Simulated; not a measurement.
# TiSi4Mo: a closer look at a trial structure, part 4 of 4

This session takes a relaxed cell of TiSi4Mo and sets out to fit an equation of state.

DFT PBE, scalar-relativistic, plane waves, PAW. Earlier steps stand in the parts before.

### Step 14. Point at V/V0 = 0.88

The input, input.yaml:

```yaml
crystal:
  lattice:
    - [3.0655090192, 0.0, 0.0]
    - [0.0, 3.0655090192, 0.0]
    - [0.0, 0.0, 7.8086244441]
  atoms:
    - { symbol: Ti, position: [0.0, 0.0, 0.0] }
    - { symbol: Si, position: [0.0, 0.0, 0.3334670409] }
    - { symbol: Si, position: [0.5, 0.5, 0.8283694279] }
    - { symbol: Si, position: [0.0, 0.0, 0.6665329591] }
    - { symbol: Si, position: [0.5, 0.5, 0.1716305721] }
    - { symbol: Mo, position: [0.5, 0.5, 0.5] }
basis:
  ecutwfc: 420
kpoints:
  mp_grid: { grid: [12, 12, 6] }
hamiltonian:
  xc: pbe
scf:
  occupations: { method: gaussian, width: 0.1 }
output:
  forces: true
  stress: true
  eigenvalues: true
relax:
  adjacent_minimum: "off"
  f_tol: 0.01
  max_steps: 30
  cell: { stress_tol: 0.1, fix: [volume] }
```

The run is started by

```
$ dft run input.yaml --threads 1 --pin off --max-ram 2560MiB --backend cpu --events-out ev --progress --plain --runs-dir out
```

The program printed:

```text
Warning: RAYON_NUM_THREADS=1 ignored (pool sized by the plan → 1); use --threads N
Engine: dft, x86_64-unknown-linux-gnu
Pseudopotentials: kind: paw
Pseudopotential: Ti, paw, valence charge 12, recommended cutoff 420 eV (normal), Ti.paw
Pseudopotential: Si, paw, valence charge 4, recommended cutoff 420 eV (normal), Si.paw
Pseudopotential: Mo, paw, valence charge 14, recommended cutoff 420 eV (normal), Mo.paw
Functional definition: PBE
  parameter kappa = 0.804
  parameter beta = 0.06672455060314922
  exchange = pbe_x(kappa = kappa, mu = beta*pi^2/3)
  correlation = pbe_c(beta = beta)
Crystal: 6 atoms, lattice volume = 73.380 Å³
Basis set: ecut = 420 eV, 1435 PW (Γ), exchange–correlation on 48×48×108 points (8 copies of the dense FFT grid, shifted against one another)
Bands: 27, of which v1, the nominal top of the filled ones, is band 21 counted from 1 (20 counted from 0)
Symmetry: 16 space group operations
Space group: P4/mmm (ITA 123), of the structure as read, at distance tolerance 4.2e-5 Å
k-points: 112 of 864
Non-local potential: Ti, projectors of the file, l = 0: 3, l = 1: 2, l = 2: 3, l = 3: 1
Non-local potential: Si, projectors of the file, l = 0: 2, l = 1: 2, l = 2: 2
Non-local potential: Mo, projectors of the file, l = 0: 3, l = 1: 2, l = 2: 2, l = 3: 1
PAW form: soft (Blöchl's): semilocal exchange-correlation on the pseudo side does not see the compensation charge
PAW one-centre angular grid: Ti, 590 points (default); XC on 64 Gauss nodes
PAW one-centre angular grid: Si, 110 points (default); XC on 64 Gauss nodes
PAW one-centre angular grid: Mo, 590 points (default); XC on 64 Gauss nodes
Initial density: superposition of atomic densities (neutral atoms: chi_scale 0, normalization atom), corrected by the library's trained network
Initial wavefunctions: pseudopotential atomic-orbital guess
Functional: x = pbe(κ = 0.804, μ = 0.2195149727645171), c = pbe(β = 0.06672455060314922)
SCF iter   1: F=—  HF=-10000.860502 eV  |F-HF|=—  |Δ(HF+E_count)|=         —  Δρ=9.68e-3  dr2=5.12e-1  ethr=1.77e-3  ⟨swp⟩=6.5  Hψ=14205  notcnv=0  defer=2
preconditioner: auto → Kerker (q_TF=auto, 2.486 Å⁻¹)  [metal: Δε(μ)=0.030 eV  Ē_g=7.370 eV  σ=0.100 eV  W_gap=0.17  n_scr=18 (ndim 8)  ℏωp=22.1 eV  f_vac=0.000  D(μ)=2.16/eV (n_scr^D=16)]
SCF iter   2: F=—  HF=-10000.834164 eV  |F-HF|=—  |Δ(HF+E_count)|=   2.63e-2  Δρ=5.59e-3  dr2=1.96e-1  ethr=1.22e-3  ⟨swp⟩=1.0  Hψ=3921  notcnv=0  defer=4
SCF iter   3: F=—  HF=-10000.817129 eV  |F-HF|=—  |Δ(HF+E_count)|=   1.70e-2  Δρ=9.77e-4  dr2=8.36e-4  ethr=4.67e-4  ⟨swp⟩=1.9  Hψ=3360  notcnv=0  defer=5
SCF iter   4: F=—  HF=-10000.817055 eV  |F-HF|=—  |Δ(HF+E_count)|=   7.43e-5  Δρ=2.22e-4  dr2=1.38e-4  ethr=1.99e-6  ⟨swp⟩=2.1  Hψ=4131  notcnv=0  defer=6
SCF iter   5: F=—  HF=-10000.817043 eV  |F-HF|=—  |Δ(HF+E_count)|=   1.13e-5  Δρ=5.48e-5  dr2=1.97e-6  ethr=3.29e-7  ⟨swp⟩=1.6  Hψ=3024  notcnv=0  defer=6
SCF iter   6: F=—  HF=-10000.817062 eV  |F-HF|=—  |Δ(HF+E_count)|=   1.83e-5  Δρ=1.72e-5  dr2=3.98e-7  ethr=2.38e-10  ⟨swp⟩=9.9  Hψ=14405  notcnv=0
SCF iter   7: F=-10000.817062 eV  HF=-10000.817062 eV  |F-HF|=4.59e-9  |Δ(HF+E_count)|=   5.55e-8  Δρ=2.98e-6  dr2=6.27e-9  ethr=2.38e-10  ⟨swp⟩=5.0  Hψ=11580  notcnv=0
SCF 1 converged in 7 iterations: F = -10000.817062 eV  dr2 = 6.27e-9
relax step   1: F+E_penalty+E_count = -10000.81706151 eV  Δ(F+E_penalty+E_count) = +0.000e0 eV  max|allowed force component| = 1.190e-1 eV/Å  Δτ_max = 0.0000 Å  P = +28.425 GPa  Ω = 73.380 Å³  fix = [volume]  reactions: volume +28.425 GPa  (7 SCF iters, dr2 threshold 1.00e-7 eV, accepted)
Initial density: handed on by an earlier stage of this run
Initial wavefunctions: those handed on with the density
iter 1 solved again at ethr=9.50e-6 eV; its pass at ethr=3.10e-3 eV (dr2=3.99e-3 eV) is discarded
SCF iter   1: F=—  HF=-10000.818679 eV  |F-HF|=—  |Δ(HF+E_count)|=         —  Δρ=1.02e-3  dr2=3.95e-3  ethr=9.50e-6  ⟨swp⟩=1.2  Hψ=12289  notcnv=0
preconditioner: auto → Kerker (q_TF=auto, 2.486 Å⁻¹)  [metal: Δε(μ)=0.026 eV  Ē_g=7.325 eV  σ=0.100 eV  W_gap=0.15  n_scr=18 (ndim 8)  ℏωp=22.1 eV  f_vac=0.000  D(μ)=2.08/eV (n_scr^D=16)]
SCF iter   2: F=—  HF=-10000.818520 eV  |F-HF|=—  |Δ(HF+E_count)|=   1.59e-4  Δρ=5.29e-4  dr2=1.24e-3  ethr=9.40e-6  ⟨swp⟩=1.0  Hψ=3024  notcnv=0
SCF iter   3: F=—  HF=-10000.818436 eV  |F-HF|=—  |Δ(HF+E_count)|=   8.32e-5  Δρ=5.75e-5  dr2=8.83e-6  ethr=2.95e-6  ⟨swp⟩=1.1  Hψ=3041  notcnv=0
SCF iter   4: F=—  HF=-10000.818448 eV  |F-HF|=—  |Δ(HF+E_count)|=   1.20e-5  Δρ=1.54e-5  dr2=2.48e-7  ethr=2.10e-8  ⟨swp⟩=2.3  Hψ=3902  notcnv=0
iter 5 did not close the SCF: its close was put off for the readings that it lacked (scf_convergence_deferred on its scf_iter line)
SCF iter   5: F=-10000.818448 eV  HF=-10000.818448 eV  |F-HF|=1.23e-8  |Δ(HF+E_count)|=   4.11e-8  Δρ=3.99e-6  dr2=1.68e-8  ethr=5.90e-10  ⟨swp⟩=2.2  Hψ=4279  notcnv=0
SCF iter   6: F=-10000.818448 eV  HF=-10000.818448 eV  |F-HF|=3.93e-10  |Δ(HF+E_count)|=   1.97e-9  Δρ=8.30e-7  dr2=6.39e-10  ethr=4.00e-11  ⟨swp⟩=1.8  Hψ=9295  notcnv=0
SCF 2 converged in 6 iterations: F = -10000.818448 eV  dr2 = 6.39e-10
relax step   2: F+E_penalty+E_count = -10000.81844838 eV  Δ(F+E_penalty+E_count) = -1.387e-3 eV  max|allowed force component| = 2.174e-2 eV/Å  Δτ_max = 0.0058 Å  P = +28.241 GPa  Ω = 73.380 Å³  energy of the carried Pulay correction = -1.171e-17 eV  fix = [volume]  reactions: volume +28.241 GPa  (6 SCF iters, dr2 threshold 6.00e-7 eV, accepted)
iter 1 solved again at ethr=4.45e-7 eV; its pass at ethr=3.10e-3 eV (dr2=1.87e-4 eV) is discarded
SCF iter   1: F=—  HF=-10000.818500 eV  |F-HF|=—  |Δ(HF+E_count)|=         —  Δρ=2.22e-4  dr2=1.91e-4  ethr=4.45e-7  ⟨swp⟩=1.0  Hψ=12230  notcnv=0
preconditioner: auto → Kerker (q_TF=auto, 2.486 Å⁻¹)  [metal: Δε(μ)=0.031 eV  Ē_g=7.327 eV  σ=0.100 eV  W_gap=0.17  n_scr=18 (ndim 8)  ℏωp=22.1 eV  f_vac=0.000  D(μ)=2.09/eV (n_scr^D=16)]
SCF iter   2: F=—  HF=-10000.818498 eV  |F-HF|=—  |Δ(HF+E_count)|=   2.10e-6  Δρ=1.19e-4  dr2=6.40e-5  ethr=4.45e-7  ⟨swp⟩=1.0  Hψ=3024  notcnv=0
SCF iter   3: F=—  HF=-10000.818505 eV  |F-HF|=—  |Δ(HF+E_count)|=   7.39e-6  Δρ=1.40e-5  dr2=5.28e-7  ethr=1.52e-7  ⟨swp⟩=1.1  Hψ=3043  notcnv=0
SCF iter   4: F=—  HF=-10000.818498 eV  |F-HF|=—  |Δ(HF+E_count)|=   6.58e-6  Δρ=3.48e-6  dr2=8.80e-9  ethr=1.26e-9  ⟨swp⟩=2.0  Hψ=4030  notcnv=0
iter 5 did not close the SCF: its close was put off for the readings that it lacked (scf_convergence_deferred on its scf_iter line)
SCF iter   5: F=-10000.818498 eV  HF=-10000.818498 eV  |F-HF|=3.37e-10  |Δ(HF+E_count)|=   1.02e-9  Δρ=8.17e-7  dr2=5.27e-10  ethr=2.10e-11  ⟨swp⟩=2.1  Hψ=4419  notcnv=0
SCF iter   6: F=-10000.818498 eV  HF=-10000.818498 eV  |F-HF|=2.73e-11  |Δ(HF+E_count)|=  8.37e-11  Δρ=2.17e-7  dr2=3.30e-11  ethr=1.26e-12  ⟨swp⟩=1.0  Hψ=8478  notcnv=0
SCF 3 converged in 6 iterations: F = -10000.818498 eV  dr2 = 3.30e-11
relax step   3: F+E_penalty+E_count = -10000.81849837 eV  Δ(F+E_penalty+E_count) = -4.999e-5 eV  max|allowed force component| = 3.908e-3 eV/Å  Δτ_max = 0.0011 Å  P = +28.236 GPa  Ω = 73.380 Å³  fix = [volume]  reactions: volume +28.236 GPa  (6 SCF iters, dr2 threshold 6.26e-8 eV, accepted)
Initial wavefunctions: pseudopotential atomic-orbital guess (no wavefunctions were taken with the density)
iter 1 solved again at ethr=4.03e-7 eV; its pass at ethr=3.10e-3 eV (dr2=1.69e-4 eV) is discarded
SCF iter   1: F=—  HF=-10000.818487 eV  |F-HF|=—  |Δ(HF+E_count)|=         —  Δρ=2.48e-5  dr2=1.16e-8  ethr=4.03e-7  ⟨swp⟩=3.0  Hψ=20915  notcnv=0
eigensolver tolerance schedule: the retry pair's looser diagonalisation over-reported the residual by 14533.61 of it (diagonalisation noise at an unbounded share of the residual, at the tolerance the schedule requests for it); recorded, not acted on — ethr = c·dr2/N_el stays at c = 1.0e-1
preconditioner: auto → Kerker (q_TF=auto, 2.486 Å⁻¹)  [metal: Δε(μ)=0.030 eV  Ē_g=7.328 eV  σ=0.100 eV  W_gap=0.17  n_scr=18 (ndim 8)  ℏωp=22.1 eV  f_vac=0.000  D(μ)=2.09/eV (n_scr^D=16)]
SCF iter   2: F=—  HF=-10000.818499 eV  |F-HF|=—  |Δ(HF+E_count)|=   1.20e-5  Δρ=1.26e-5  dr2=2.91e-9  ethr=2.77e-11  ⟨swp⟩=2.9  Hψ=6254  notcnv=0
iter 3 did not close the SCF: its close was put off for the readings that it lacked (scf_convergence_deferred on its scf_iter line)
SCF iter   3: F=-10000.818500 eV  HF=-10000.818500 eV  |F-HF|=9.69e-9  |Δ(HF+E_count)|=   1.55e-7  Δρ=3.05e-6  dr2=1.62e-10  ethr=6.93e-12  ⟨swp⟩=1.5  Hψ=3076  notcnv=0
iter 4 did not close the SCF: its close was put off for the readings that it lacked (scf_convergence_deferred on its scf_iter line)
SCF iter   4: F=-10000.818500 eV  HF=-10000.818500 eV  |F-HF|=1.82e-12  |Δ(HF+E_count)|=   9.70e-9  Δρ=9.74e-8  dr2=4.19e-12  ethr=1.00e-12  ⟨swp⟩=1.0  Hψ=3058  notcnv=0
iter 5 did not close the SCF: its close was put off for the readings that it lacked (scf_convergence_deferred on its scf_iter line)
SCF iter   5: F=-10000.818500 eV  HF=-10000.818500 eV  |F-HF|=1.82e-12  |Δ(HF+E_count)|=  1.82e-12  Δρ=4.29e-8  dr2=9.14e-13  ethr=1.00e-12  ⟨swp⟩=1.0  Hψ=3019  notcnv=0
iter 6 did not close the SCF: its close was put off for the readings that it lacked (scf_convergence_deferred on its scf_iter line)
SCF iter   6: F=-10000.818500 eV  HF=-10000.818500 eV  |F-HF|=1.82e-12  |Δ(HF+E_count)|=    0.00e0  Δρ=1.34e-8  dr2=8.35e-14  ethr=1.00e-12  ⟨swp⟩=1.0  Hψ=3019  notcnv=0
SCF iter   7: F=-10000.818500 eV  HF=-10000.818500 eV  |F-HF|=3.64e-12  |Δ(HF+E_count)|=  3.64e-12  Δρ=4.65e-9  dr2=1.13e-14  ethr=1.00e-12  ⟨swp⟩=1.1  Hψ=6660  notcnv=0
SCF 4 converged in 7 iterations: F = -10000.818500 eV  dr2 = 1.13e-14
relax step   4: F+E_penalty+E_count = -10000.81849966 eV  Δ(F+E_penalty+E_count) = -1.291e-6 eV  max|allowed force component| = 3.916e-3 eV/Å  Δτ_max = 0.0000 Å  P = +28.236 GPa  Ω = 73.380 Å³  fix = [volume]  reactions: volume +28.236 GPa  stress off target by 1.56e-2 GPa on what of the cell is left free  SCF on the basis re-selected at this cell (its energy is not comparable with the rows above)  (7 SCF iters)
basis re-selected at this cell: Δ(F+E_penalty+E_count) = -1.291e-6 eV, ΔP = +0.000 GPa vs the last step (what re-selecting the basis moved, of the pressure what is left beyond the Pulay correction that the steps carried, after the strain that the cell walked since its last selection, with what the two solves' SCF thresholds leave and, on support functions, any second-order correction that the steps lacked; it is no measure of the basis error at this ecutwfc). This SCF's stress stands 1.56e-2 GPa from its target on what of the cell is left free (relax.cell.stress_tol is 1.00e-1 GPa) and its largest allowed force component is 3.92e-3 eV/Å (relax.f_tol is 1.00e-2 eV/Å): within both
SCF converged after 7 iterations
Free energy (F): -10000.818500 eV
Harris-Foulkes:  -10000.818500 eV  (|F-HF|=3.64e-12)
Internal energy: -10000.808025 eV  (E = F + TS)
E sigma→0 (E₀):  -10000.813262 eV
Entropy (-TS):   -0.010474 eV (-1.746 meV/atom)
Fermi energy:    15.959904 eV
--- Per-component energies (eV) ---
  E_band       = -79.479744
  E_kinetic    = 911.026891
  E_local      = -2050.862606  (includes V_loc(G=0)·N_el)
  E_nonlocal   = 254.251928
  E_hartree    = 846.268280
  E_xc         = -517.591262
  E_vxc        = -559.347815  (∫ρ·V_xc dr)
  E_paw        = -6301.665167  (= ΣΔE_a)
  E_vpaw       = -327.084882  (= ΣTr[D̂ρ^β])
  E_aug_tail   = 0.000184  (compensation charges beyond the density's cutoff)
  E_ewald      = -3142.236272
  E_smearing   = -0.010474  (= −TS)
  E_closure    = -0.000000  (closes the sum)
  Σ components = -10000.818500   (vs F -10000.818500, Δ=0.00e0)
--- Forces (eV/Å), atoms counted from 1 ---
  atom   1  Ti     0.00000000     0.00000000     0.00000000
  atom   2  Si    -0.00000000     0.00000000    -0.00391648
  atom   3  Si     0.00000000     0.00000000    -0.00260932
  atom   4  Si    -0.00000000     0.00000000     0.00391648
  atom   5  Si     0.00000000     0.00000000     0.00260932
  atom   6  Mo    -0.00000000     0.00000000     0.00000000
  max |Σ_I F_I| component: 2.17e-19 eV/Å
--- Stress (GPa, compression-positive) ---
       28.243965      -0.000000       0.000000
       -0.000000      28.243965       0.000000
        0.000000       0.000000      28.220591
  P = ⅓ Tr σ = 28.2362 GPa (282.362 kbar)
--- Band table (eV; the first three rows and the last of 112) ---
  k-point 0: bands = ["-44.2913", "-39.7523", "-18.5578", "-18.3323", "-18.3323", "-16.1685", "-15.9934", "-15.9934", "2.3609", "4.0247", "6.2963", "10.0703", "12.5821", "12.6377", "14.0929", "14.0929", "14.6557", "14.9084", "16.2861", "16.2861", "16.7979", "16.7979", "17.1011", "18.6178", "19.4261", "20.3854", "20.7867"]
  k-point 1: bands = ["-44.2913", "-39.7523", "-18.5577", "-18.3323", "-18.3323", "-16.1686", "-15.9934", "-15.9934", "2.4300", "3.8258", "6.5735", "9.7261", "12.5862", "12.9211", "14.1267", "14.1267", "14.6951", "14.8885", "15.9435", "15.9435", "17.1015", "17.2452", "17.2452", "18.6169", "19.5690", "19.7899", "20.3649"]
  k-point 2: bands = ["-44.2913", "-39.7523", "-18.5577", "-18.3323", "-18.3323", "-16.1687", "-15.9934", "-15.9934", "2.6283", "3.4226", "7.2004", "9.0065", "12.5945", "13.4034", "14.2060", "14.2060", "14.7867", "14.8496", "15.5726", "15.5726", "17.1023", "17.9472", "17.9472", "18.6152", "19.2792", "19.5559", "19.5559"]
  k-point 111: bands = ["-44.2269", "-39.7013", "-18.6701", "-18.6701", "-18.4574", "-16.2257", "-16.2257", "-16.0950", "7.1202", "8.3864", "9.5282", "9.5282", "10.1467", "10.1491", "10.1491", "10.5932", "13.4616", "13.8501", "14.1214", "14.1214", "14.9986", "14.9986", "16.9219", "17.4074", "19.2313", "20.0033", "20.5152"]
--- Relaxed structure (3 steps of the walk, 3 accepted, 1 SCFs on fresh bases) ---
  F+E_penalty+E_count = -10000.81849966 eV   max|allowed force component| = 3.916e-3 eV/Å   (the final SCF, on the basis selected at the relaxed cell)
  cell:  # Å, volume = 73.3803 Å³
    - [3.0631342930921455, -8.81379997968145e-36, 0.0]
    - [-8.81379997968145e-36, 3.0631342930921455, 0.0]
    - [0.0, 0.0, 7.820736568817547]
  atoms:
    - { symbol: Ti, position: [2.6586430229548333e-36, -4.806008541495275e-37, 1.8512900793168506e-20] }
    - { symbol: Si, position: [-1.0225550088287818e-36, 1.022555008828781e-38, 0.3325867769086618] }
    - { symbol: Si, position: [0.49999999999999994, 0.49999999999999994, 0.8289214797495095] }
    - { symbol: Si, position: [9.407506081224793e-37, 1.022555008828781e-38, 0.667413223091338] }
    - { symbol: Si, position: [0.49999999999999994, 0.49999999999999994, 0.17107852025049036] }
    - { symbol: Mo, position: [0.49999999999999994, 0.49999999999999994, 0.4999999999999999] }
```

Run time: 57 s. Hardware: 1 thread of Intel Xeon Platinum 8375C at 2.90GHz (Ice Lake), shared host; peak memory 0.54 GiB.

The steps of the relaxation:

| step | E - E(step 1) (eV/cell) | largest force component (eV/Å) | pressure (GPa) | volume (Å³) |
| --- | --- | --- | --- | --- |
| 1 | 0.0000 | 0.1190 | 28.42 | 73.38 |
| 2 | -0.0014 | 0.0217 | 28.24 | 73.38 |
| 3 | -0.0014 | 0.0039 | 28.24 | 73.38 |
| 4 | -0.0014 | 0.0039 | 28.24 | 73.38 |

Step 1 is the start. Step 4 repeats the geometry before it on a plane-wave basis chosen anew for that cell, so its energy need not be comparable with the rows above.

|  | before | after | change |
| --- | --- | --- | --- |
| a (Å) | 3.066 | 3.063 | -0.1 % |
| b (Å) | 3.066 | 3.063 | -0.1 % |
| c (Å) | 7.809 | 7.821 | +0.2 % |
| volume (Å³/atom) | 12.23 | 12.23 | 0.0 % |
| shortest distance (Å) | 2.509 | 2.507 | -0.1 % |
| space group (0.01 Å) | P4/mmm | P4/mmm | same |

Forces and stress were held to the start's 16 operations: a distortion of lower symmetry was not tested.

### Step 15. Equation of state

| volume (Å³/atom) | energy above the lowest point (meV/atom) | pressure (GPa) | gap on the mesh (eV) |
| --- | --- | --- | --- |
| 12.230 | 131.0 | 28.24 | 0.00 |
| 12.647 | 69.4 | 19.38 | 0.00 |
| 13.064 | 29.1 | 11.84 | 0.00 |
| 13.481 | 6.8 | 5.44 | 0.00 |
| 13.898 | 0.0 | -0.01 | 0.00 |
| 14.315 | 6.3 | -4.65 | 0.00 |
| 14.732 | 23.6 | -8.57 | 0.00 |
| 15.288 | 61.2 | -12.89 | 0.00 |

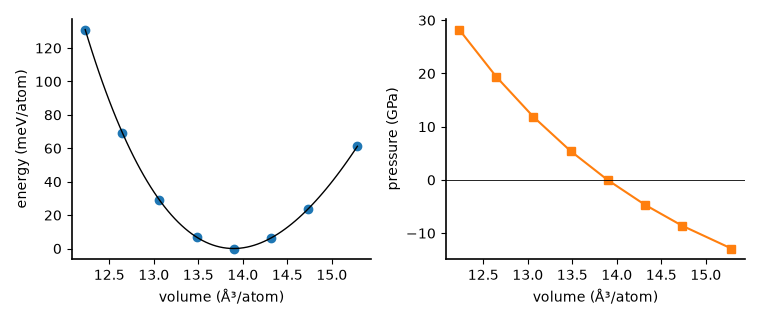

Energy with the third-order Birch-Murnaghan fit and pressure against volume.

### Step 16. What came out

What follows sums up all 4 parts.

```
                     quantity          value
equilibrium volume of the fit  13.90 Å³/atom
                 bulk modulus        167 GPa
      its pressure derivative            4.4
```

**Reading.** The fit puts the minimum at 13.90 Å³/atom with B = 167 GPa and B' = 4.4.
